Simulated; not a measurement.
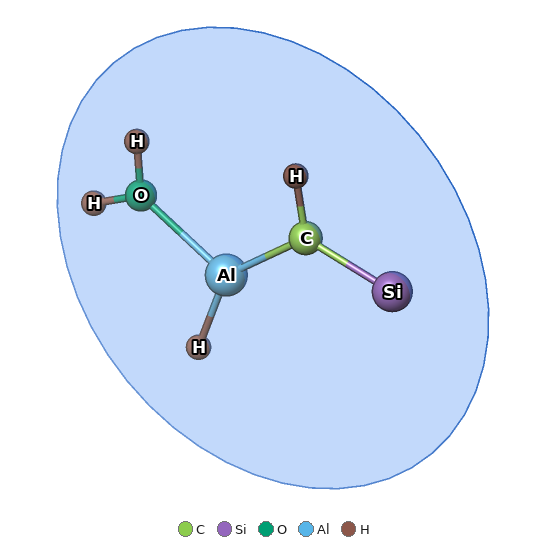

All proper rotation axes (lines) and mirror planes (discs) of the structure are drawn in. Atoms fade into the background with distance from the viewer. State: charge +1, singlet. Computed geometry: PBE-D4/def2-SVP optimisation. No frequency run is at hand to confirm it as a minimum.

### Name the symmetry elements and the point group.

It has 1 mirror plane. Point group Cs. The group has 2 operations. The geometry is achiral, and symmetry allows a dipole moment.

Cost: the run behind this (8 atoms in its input) took 35 s on 2 threads of Intel Xeon 6975P-C. The host was shared, so the time is rough. The program was a development build.
